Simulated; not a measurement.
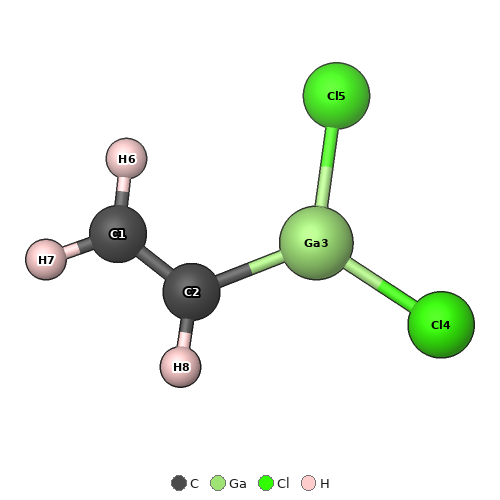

The system is C₂H₃Cl₂Ga, SMILES C=[CH][Ga]([Cl])[Cl]; the picture shows the reference structure. 
- Coordinates scanned: (1) dihedral C1–C2–Ga3–Cl4; (2) dihedral H6–C1–C2–Ga3.
- Nothing is relaxed (all other coordinates rigid).
- The grid has 12 × 12 points.
- Points are written as (first, second).
- Energies: kcal/mol, counted from the lowest grid point.
- Energies and slopes of some neighbouring points disagree (a jump in structure or state, or too coarse a mesh). The dihedral twists a double bond; near 90° a spin-restricted reference is unreliable.
- Theory: RKS r2SCAN-D4/def2-SVP.

Its coordinates:

```yaml
atoms:
  - { symbol: C, position_ang: [0.3344, -0.3387, 1.3328] }
  - { symbol: C, position_ang: [-0.1361, -0.6933, 0.1265] }
  - { symbol: Ga, position_ang: [-0.2495, 0.6140, -1.2841] }
  - { symbol: Cl, position_ang: [-0.9673, 0.2222, -3.2622] }
  - { symbol: Cl, position_ang: [0.3753, 2.6333, -0.9100] }
  - { symbol: H, position_ang: [0.6620, 0.6858, 1.5484] }
  - { symbol: H, position_ang: [0.4132, -1.0579, 2.1584] }
  - { symbol: H, position_ang: [-0.4549, -1.7274, -0.0547] }
```

Range: dihedral C1–C2–Ga3–Cl4 from −180 to 150°; dihedral H6–C1–C2–Ga3 from −180 to 150°.

**What landscape does the calculation give?**

The lowest grid point is at (−180°, 0°). The same energy is found at (−180°, −180°). Some other grid points that lie below all their computed neighbours, which need not make them true minima: (0°, 0°) (0.34 kcal/mol higher); (0°, −180°) (0.34 kcal/mol higher). The highest grid point, (90°, −90°), lies 91 kcal/mol above the lowest.

```tsv
dihedral H6–C1–C2–Ga3 ↓, dihedral C1–C2–Ga3–Cl4 →	−180	−150	−120	−90	−60	−30	0	30	60	90	120	150
150	10	11	13	14	14	12	11	11	12	14	14	12
120	40	40	42	45	45	43	40	39	41	44	44	42
90	82	83	88	91	87	82	82	83	87	91	88	83
60	39	42	44	44	41	39	40	43	45	45	42	40
30	10	12	14	14	12	11	11	12	14	14	13	11
0	0	1	3	4	3	1	0	1	3	4	3	1
−30	10	11	13	14	14	12	11	11	12	14	14	12
−60	40	40	42	45	45	43	40	39	41	44	44	42
−90	82	83	88	91	87	82	82	83	87	91	88	83
−120	39	42	44	44	41	39	40	43	45	45	42	40
−150	10	12	14	14	12	11	11	12	14	14	13	11
−180	0	1	3	4	3	1	0	1	3	4	3	1
```

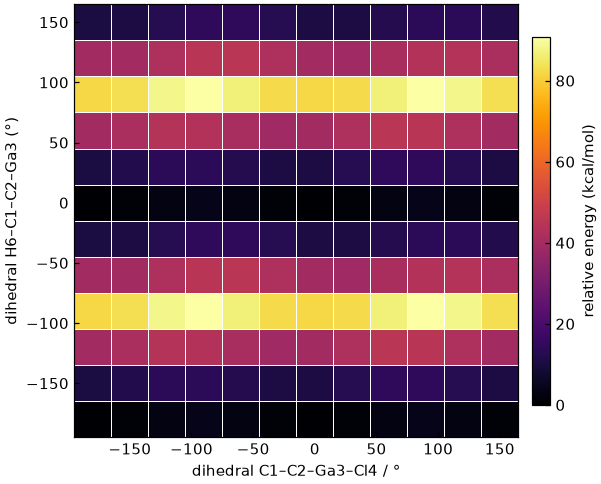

The picture shows one coloured cell a grid point.

Each point was launched as `dft run input.yaml --threads 1 --pin off --max-ram 2560MiB --backend cpu --events-out ev --progress --plain --runs-dir out`. The whole map (144 points run) took 30 min on 1 thread of Arm Neoverse V2 (shared host).
